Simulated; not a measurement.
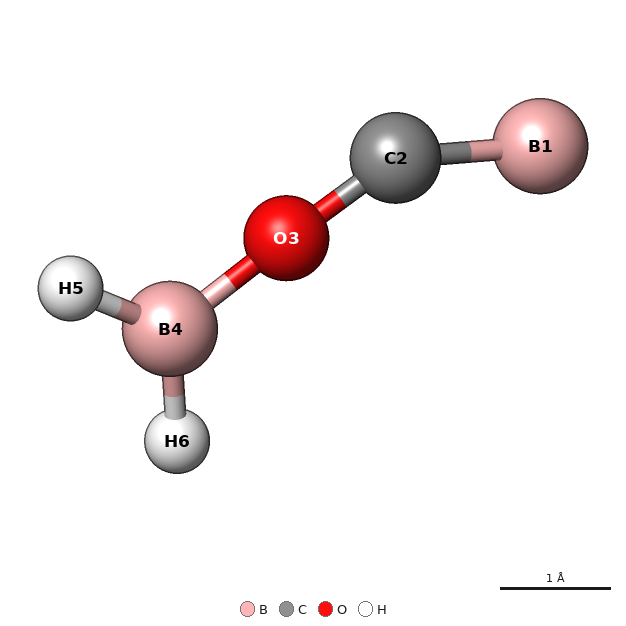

The view is orthographic, and the bar gives the scale. The geometry was computed by an optimisation with PBE0-D4/def2-TZVP. No frequency run is at hand to confirm it as a minimum.

Reconstruct the coordinates (Å) as seen: x to the right, y up, z towards the viewer, origin at the mean of the atomic positions.

```xyz
6
CH2B2O
B    2.43   1.10  -0.66
C    1.11   0.99  -0.02
O    0.12   0.26   0.08
B   -0.94  -0.57   0.17
H   -1.84  -0.20   0.86
H   -0.88  -1.59  -0.44
```

Run time: the PBE0-D4/def2-TZVP run behind this (6 atoms in its input) took 17 s of wall time on 2 threads of Intel Xeon Platinum 8259CL. The host was shared, and the program was a development build.
